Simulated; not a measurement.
**CH2AlFO: geometry relaxation**

The run: geometry relaxation of CH2AlFO. Method and program: PBE0/def2-SVP, RKS.

Figures and captions count atoms from 1; the log counts them from 0 in places.

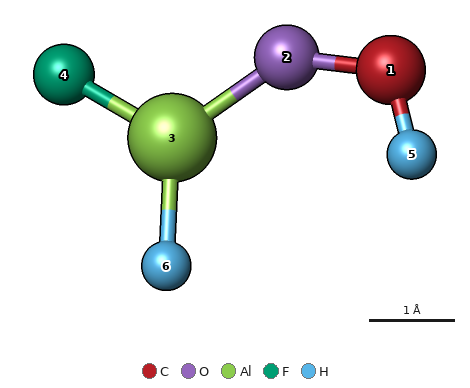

The starting structure (ball-and-stick view, seen at a tilt; atoms are numbered from 1 in the order of the input). Sticks mark near contacts. Bond lengths as drawn: Al–F 1.64 Å, Al–H 1.56 Å, Al–O 1.68 Å, C–H 1.09 Å and C–O 1.35 Å.

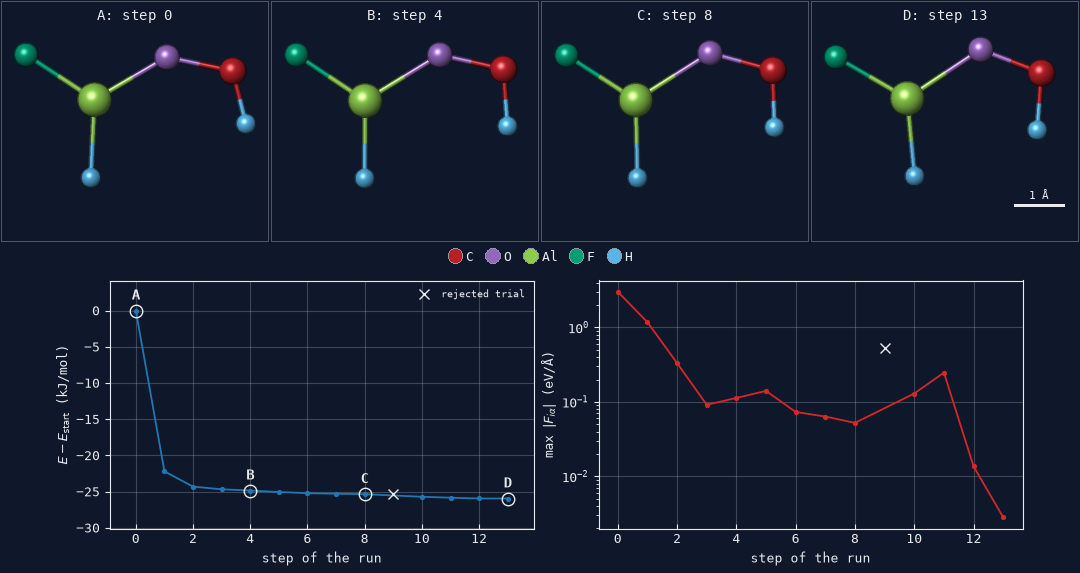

Frames of the relaxation (ball-and-stick view, seen on its broad side) above the curves, on which the letters mark them (the first geometry is step 0 here and step 1 in the log).

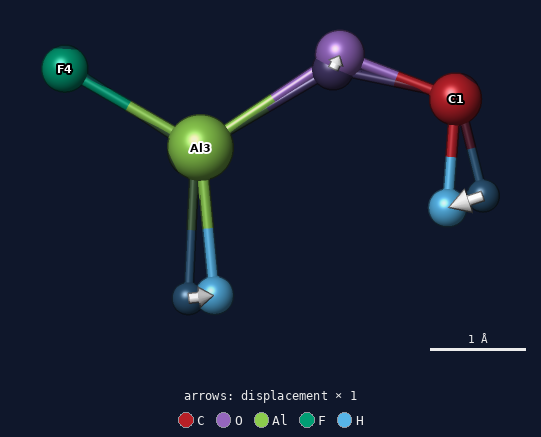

Start (faint) and end (solid) with the displacements as white arrows, at true length (ball-and-stick view, seen on its broad side). The two geometries are laid on each other by the best rigid fit. The energy falls by 26.0 kJ/mol in 13 geometry steps. The largest force component goes from 3 to 0.0028 eV/Å. The line search rejected the trial step at point 9 (counted from 0) and went back. The largest move after the best rigid fit is that of H5, 0.39 Å. By element the largest moves are H 0.39 Å, O 0.17 Å, Al 0.06 Å, C 0.05 Å, F 0.05 Å. Among the contacts that change: O2–Al3 1.684 → 1.767 Å, C1–H5 1.090 → 1.149 Å, C1–O2 1.346 → 1.304 Å, Al3–F4 1.640 → 1.651 Å. Among the angles that change: C1–O2–Al3 137.8° → 125.5°, O2–C1–H5 115.7° → 106.7°, F4–Al3–H6 120.5° → 125.4°. (Atoms are counted from 1 in the order of the input.)

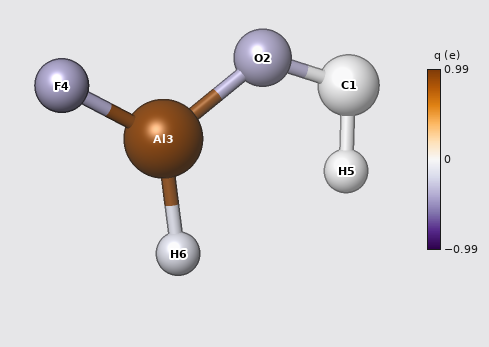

Mulliken charges, as the colour of each atom (ball-and-stick view, seen at a tilt; atoms are numbered from 1 in the order of the input). By element: C 0.00, O −0.40, Al +0.94, F −0.39 and H −0.14 to −0.01 e.

These pictures come from the run below.

Input file:
```yaml
crystal:
  periodic: [false, false, false]
  atoms:
    - {symbol: C, position_ang: [-0.728000, -0.312900, 0.075500]}
    - {symbol: O, position_ang: [0.490300, 0.256500, 0.139600]}
    - {symbol: Al, position_ang: [1.800800, 0.519300, -0.884800]}
    - {symbol: F, position_ang: [3.087600, 1.301600, -0.235000]}
    - {symbol: H, position_ang: [-0.999000, -0.743100, -0.888800]}
    - {symbol: H, position_ang: [1.824300, 0.059200, -2.380300]}
basis:
  gaussian:
    orbitals: def2-SVP
hamiltonian:
  xc: {name: PBE0}
relax: {}
```

Launch command:
```bash
dft run molecule.yaml --threads 1 --pin off --max-ram 3480MiB --events-out events.jsonl --progress --plain --runs-dir runs
```

Output:
```
The last accepted step is kept in runs//last_step.txt (removed where the run ends without a failure and the disk answers)
Functional definition: PBE0
  name "PBE0"
  parameter a = 0.25
  parameter kappa = 0.804
  parameter beta = 0.06672455060314922
  exchange = (1 - a)*pbe_x(kappa = kappa, mu = beta*pi^2/3) + a*exact_x
  correlation = pbe_c(beta = beta)
721 factors; integrals over basis functions are off by at most 4.2e-4 eV
mean field evaluation 1: about -12409.6202 eV, gradient 4.8e1 eV
mean field evaluation 2: about -12403.5740 eV, gradient 7.8e1 eV
mean field evaluation 4: about -12413.6569 eV, gradient 3.2e0 eV
mean field evaluation 8: about -12413.6955 eV, gradient 2.5e-2 eV
mean field -12413.69553194 eV, -456.1948964937 hartree, gradient 2.5e-5 eV, S^2 0.000000; 0 other end points of the search recorded, 0 dependent functions left out
the calculation of the forces begins
reference -12413.69555901 eV, -456.1948974886 hartree; 19, 19 occupied and 51, 51 virtual orbitals, 721 factors
relax step   1: F+E_penalty+E_count = -12413.69553194 eV  Δ(F+E_penalty+E_count) = +0.000e0 eV  max|allowed force component| = 3.018e0 eV/Å  Δτ_max = 0.0000 Å  (25 SCF iters, accepted)
these checks for a lower state are left out or cut short: starts, cluster_reference, orbital_swaps, neighbouring_geometries, increment
721 factors; integrals over basis functions are off by at most 4.3e-4 eV
mean field evaluation 16: about -12413.9049 eV, gradient 5.6e-2 eV
mean field -12413.92569379 eV, -456.2033547859 hartree, gradient 1.5e-5 eV, S^2 0.000000; 0 other end points of the search recorded, 0 dependent functions left out
[... from here on the field's lines of each further geometry are left out, up to the last ...]
relax step   2: F+E_penalty+E_count = -12413.92569379 eV  Δ(F+E_penalty+E_count) = -2.302e-1 eV  max|allowed force component| = 1.179e0 eV/Å  Δτ_max = 0.1536 Å  (28 SCF iters, accepted)
relax step   3: F+E_penalty+E_count = -12413.94757962 eV  Δ(F+E_penalty+E_count) = -2.189e-2 eV  max|allowed force component| = 3.323e-1 eV/Å  Δτ_max = 0.0140 Å  (30 SCF iters, accepted)
relax step   4: F+E_penalty+E_count = -12413.95132683 eV  Δ(F+E_penalty+E_count) = -3.747e-3 eV  max|allowed force component| = 9.151e-2 eV/Å  Δτ_max = 0.0176 Å  (30 SCF iters, accepted)
relax step   5: F+E_penalty+E_count = -12413.95317295 eV  Δ(F+E_penalty+E_count) = -1.846e-3 eV  max|allowed force component| = 1.131e-1 eV/Å  Δτ_max = 0.0162 Å  (30 SCF iters, accepted)
relax step   6: F+E_penalty+E_count = -12413.95522782 eV  Δ(F+E_penalty+E_count) = -2.055e-3 eV  max|allowed force component| = 1.406e-1 eV/Å  Δτ_max = 0.0286 Å  (30 SCF iters, accepted)
relax step   7: F+E_penalty+E_count = -12413.95694382 eV  Δ(F+E_penalty+E_count) = -1.716e-3 eV  max|allowed force component| = 7.333e-2 eV/Å  Δτ_max = 0.0188 Å  (31 SCF iters, accepted)
relax step   8: F+E_penalty+E_count = -12413.95768732 eV  Δ(F+E_penalty+E_count) = -7.435e-4 eV  max|allowed force component| = 6.359e-2 eV/Å  Δτ_max = 0.0112 Å  (32 SCF iters, accepted)
relax step   9: F+E_penalty+E_count = -12413.95837402 eV  Δ(F+E_penalty+E_count) = -6.867e-4 eV  max|allowed force component| = 5.237e-2 eV/Å  Δτ_max = 0.0623 Å  (30 SCF iters, accepted)
relax step  10: F+E_penalty+E_count = -12413.95823096 eV  Δ(F+E_penalty+E_count) = +1.431e-4 eV  max|allowed force component| = 5.248e-1 eV/Å  Δτ_max = 0.1906 Å  (29 SCF iters, rejected (line search))
relax step  11: F+E_penalty+E_count = -12413.96206063 eV  Δ(F+E_penalty+E_count) = -3.687e-3 eV  max|allowed force component| = 1.298e-1 eV/Å  Δτ_max = 0.0911 Å  (31 SCF iters, accepted)
relax step  12: F+E_penalty+E_count = -12413.96341135 eV  Δ(F+E_penalty+E_count) = -1.351e-3 eV  max|allowed force component| = 2.475e-1 eV/Å  Δτ_max = 0.0665 Å  (30 SCF iters, accepted)
relax step  13: F+E_penalty+E_count = -12413.96451913 eV  Δ(F+E_penalty+E_count) = -1.108e-3 eV  max|allowed force component| = 1.360e-2 eV/Å  Δτ_max = 0.0080 Å  (32 SCF iters, accepted)
the calculation of the forces begins
reference -12413.96458026 eV, -456.2047838373 hartree; 19, 19 occupied and 51, 51 virtual orbitals, 721 factors
relax step  14: F+E_penalty+E_count = -12413.96455345 eV  Δ(F+E_penalty+E_count) = -3.432e-5 eV  max|allowed force component| = 2.821e-3 eV/Å  Δτ_max = 0.0033 Å  (24 SCF iters, accepted)
721 factors; integrals over basis functions are off by at most 4.3e-4 eV
mean field -12413.96455345 eV, -456.2047828519 hartree, gradient 2.0e-5 eV, S^2 0.000000; 1 other end points of the search recorded, 0 dependent functions left out
the calculation of the forces begins
reference -12413.96458026 eV, -456.2047838373 hartree; 19, 19 occupied and 51, 51 virtual orbitals, 721 factors
Total energy: -12413.96458026 eV, -456.2047838373 hartree
Atom 0 at    -0.718992    -0.308516     0.006261 Å, force     0.001288     0.000939     0.001833 eV/Å
Atom 1 at     0.400932     0.300984     0.279177 Å, force    -0.001421    -0.000402     0.000233 eV/Å
Atom 2 at     1.752583     0.510877    -0.838955 Å, force     0.002672     0.001233     0.000018 eV/Å
Atom 3 at     3.066926     1.321265    -0.255309 Å, force     0.000081    -0.000021    -0.000171 eV/Å
Atom 4 at    -0.642319    -0.669216    -1.082103 Å, force    -0.001471    -0.001455    -0.002821 eV/Å
Atom 5 at     1.616870    -0.074795    -2.282871 Å, force    -0.001150    -0.000294     0.000909 eV/Å
Dipole moment:     0.394010    -0.007545    -0.515175 e Å
```

Trajectory as extended XYZ (Å, eV, eV/Å), 14 frames, from step=1 to step=14:
```
6
Properties=species:S:1:pos:R:3:forces:R:3 step=1 energy=-12413.69553
C    -0.7280   -0.3129    0.0755    0.9616   1.3169   2.7609
O     0.4903    0.2565    0.1396   -3.0177  -1.3700  -0.0233
Al    1.8008    0.5193   -0.8848    1.0541   0.0922  -1.2182
F     3.0876    1.3016   -0.2350    0.2985   0.2006   0.2162
H    -0.9990   -0.7431   -0.8888    0.7531  -0.2057  -1.7040
H     1.8243    0.0592   -2.3803   -0.0495  -0.0341  -0.0316
6
Properties=species:S:1:pos:R:3:forces:R:3 step=2 energy=-12413.92569
C    -0.7424   -0.3060    0.1173    0.4940   0.2840   0.1953
O     0.4536    0.2473    0.1631   -1.1785  -0.3541   0.5450
Al    1.7760    0.5091   -0.8888    0.6362   0.0522  -0.7093
F     3.0708    1.2911   -0.2404    0.1288   0.0996   0.1238
H    -0.8618   -0.6985   -0.9415   -0.0192  -0.0669  -0.1841
H     1.7798    0.0376   -2.3835   -0.0614  -0.0148   0.0293
6
Properties=species:S:1:pos:R:3:forces:R:3 step=3 energy=-12413.94758
C    -0.7441   -0.3058    0.1196    0.2008   0.0712  -0.0723
O     0.4421    0.2445    0.1706   -0.3323  -0.0643   0.3002
Al    1.7887    0.5081   -0.8935    0.1879   0.0182  -0.2839
F     3.0782    1.2985   -0.2363    0.0311   0.0263   0.0617
H    -0.8574   -0.6977   -0.9486   -0.0611  -0.0357  -0.0207
H     1.7685    0.0330   -2.3856   -0.0263  -0.0157   0.0151
6
Properties=species:S:1:pos:R:3:forces:R:3 step=4 energy=-12413.95133
C    -0.7407   -0.3058    0.1167    0.0036  -0.0358  -0.0699
O     0.4393    0.2448    0.1782    0.0171   0.0754   0.0880
Al    1.7900    0.5235   -0.9018    0.0204  -0.0915  -0.0320
F     3.0852    1.2954   -0.2290   -0.0279   0.0168   0.0054
H    -0.8585   -0.7025   -0.9524    0.0062   0.0140   0.0125
H     1.7608    0.0252   -2.3855   -0.0195   0.0211  -0.0041
6
Properties=species:S:1:pos:R:3:forces:R:3 step=5 energy=-12413.95317
C    -0.7391   -0.3062    0.1121    0.0424   0.0007  -0.0331
O     0.4388    0.2496    0.1914   -0.0152   0.0192   0.0181
Al    1.7863    0.5150   -0.9020    0.0196  -0.0011   0.1131
F     3.0801    1.2948   -0.2341   -0.0295  -0.0011  -0.0065
H    -0.8448   -0.6978   -0.9598    0.0192   0.0118  -0.0022
H     1.7547    0.0252   -2.3814   -0.0364  -0.0295  -0.0895
6
Properties=species:S:1:pos:R:3:forces:R:3 step=6 energy=-12413.95523
C    -0.7343   -0.3071    0.1048    0.0046  -0.0092  -0.0503
O     0.4379    0.2548    0.2077    0.0432   0.0069  -0.0083
Al    1.7835    0.5054   -0.8974    0.0036   0.0651   0.1406
F     3.0749    1.2971   -0.2373   -0.0287  -0.0256  -0.0230
H    -0.8216   -0.6885   -0.9736    0.0134   0.0071   0.0098
H     1.7356    0.0189   -2.3781   -0.0361  -0.0443  -0.0688
6
Properties=species:S:1:pos:R:3:forces:R:3 step=7 energy=-12413.95694
C    -0.7315   -0.3076    0.0970   -0.0002  -0.0061  -0.0248
O     0.4379    0.2570    0.2163    0.0214   0.0052   0.0008
Al    1.7808    0.5071   -0.8918   -0.0140   0.0265   0.0733
F     3.0759    1.2967   -0.2402    0.0044  -0.0030  -0.0068
H    -0.8062   -0.6850   -0.9833    0.0192   0.0060  -0.0060
H     1.7191    0.0124   -2.3718   -0.0308  -0.0287  -0.0365
6
Properties=species:S:1:pos:R:3:forces:R:3 step=8 energy=-12413.95769
C    -0.7311   -0.3076    0.0914   -0.0043  -0.0068  -0.0203
O     0.4359    0.2597    0.2200    0.0237   0.0078   0.0034
Al    1.7796    0.5075   -0.8885   -0.0172   0.0210   0.0636
F     3.0753    1.2989   -0.2405    0.0069  -0.0012  -0.0059
H    -0.7970   -0.6845   -0.9896    0.0191   0.0048  -0.0098
H     1.7132    0.0065   -2.3666   -0.0282  -0.0255  -0.0310
6
Properties=species:S:1:pos:R:3:forces:R:3 step=9 energy=-12413.95837
C    -0.7443   -0.2998    0.0619   -0.0054  -0.0122  -0.0297
O     0.4125    0.2833    0.2107    0.0213   0.0051  -0.0037
Al    1.7796    0.5098   -0.8745   -0.0110   0.0215   0.0524
F     3.0550    1.3311   -0.2224   -0.0019  -0.0072  -0.0112
H    -0.7741   -0.7062   -1.0110    0.0234   0.0123   0.0054
H     1.7473   -0.0376   -2.3385   -0.0264  -0.0195  -0.0131
6
Properties=species:S:1:pos:R:3:forces:R:3 step=10 energy=-12413.95823 accepted=F
C    -0.7223   -0.3123   -0.0095    0.5248   0.2210  -0.0384
O     0.3974    0.3094    0.2960   -0.5010  -0.2946  -0.2580
Al    1.7439    0.5163   -0.8338   -0.0167  -0.0533   0.0689
F     3.0535    1.3363   -0.2526    0.0053   0.0146  -0.0227
H    -0.6166   -0.6621   -1.1089   -0.0042   0.0776   0.2230
H     1.6202   -0.1070   -2.2651   -0.0082   0.0347   0.0271
6
Properties=species:S:1:pos:R:3:forces:R:3 step=11 energy=-12413.96206
C    -0.7386   -0.3016    0.0229    0.1298   0.0418  -0.0600
O     0.4019    0.2973    0.2422   -0.1252  -0.0478   0.0980
Al    1.7707    0.5053   -0.8426   -0.0118   0.0241  -0.1192
F     3.0626    1.3373   -0.2415    0.0159  -0.0055   0.0273
H    -0.6961   -0.6940   -1.0564   -0.0175   0.0018   0.0294
H     1.6755   -0.0637   -2.2984    0.0089  -0.0144   0.0245
6
Properties=species:S:1:pos:R:3:forces:R:3 step=12 energy=-12413.96341
C    -0.7129   -0.3060    0.0019   -0.2475  -0.0925   0.0576
O     0.4003    0.3038    0.2821    0.0990   0.0493   0.0107
Al    1.7482    0.5094   -0.8370    0.1053   0.0346  -0.0379
F     3.0633    1.3210   -0.2552   -0.0097  -0.0061  -0.0040
H    -0.6406   -0.6710   -1.0848    0.0664   0.0213  -0.0259
H     1.6177   -0.0766   -2.2807   -0.0134  -0.0067  -0.0005
6
Properties=species:S:1:pos:R:3:forces:R:3 step=13 energy=-12413.96452
C    -0.7203   -0.3058    0.0051    0.0044  -0.0076  -0.0023
O     0.4011    0.3005    0.2795   -0.0107   0.0047   0.0044
Al    1.7519    0.5105   -0.8388    0.0136  -0.0018  -0.0047
F     3.0655    1.3215   -0.2548    0.0034   0.0030   0.0006
H    -0.6405   -0.6712   -1.0817   -0.0069   0.0019  -0.0002
H     1.6183   -0.0749   -2.2831   -0.0037  -0.0002   0.0021
6
Properties=species:S:1:pos:R:3:forces:R:3 step=14 energy=-12413.96455
C    -0.7190   -0.3085    0.0063    0.0013   0.0009   0.0018
O     0.4009    0.3010    0.2792   -0.0014  -0.0004   0.0002
Al    1.7526    0.5109   -0.8390    0.0027   0.0012   0.0000
F     3.0669    1.3213   -0.2553    0.0001   0.0000  -0.0002
H    -0.6423   -0.6692   -1.0821   -0.0015  -0.0015  -0.0028
H     1.6169   -0.0748   -2.2829   -0.0011  -0.0003   0.0009
```

Results in brief:

| quantity | value |
| --- | --- |
| outcome | converged |
| total energy | −456.204784 hartree |
| basis functions | 70 |
| largest force | 0.003 eV/Å |
| SCF solution under orbital rotations | stable |
| dipole moment | 3.12 D |
| hardware | 1 thread of AMD EPYC (Zen 5), 64 GiB of memory available, shared host |
| wall time | 16 s |
| peak memory | 0.18 GiB |
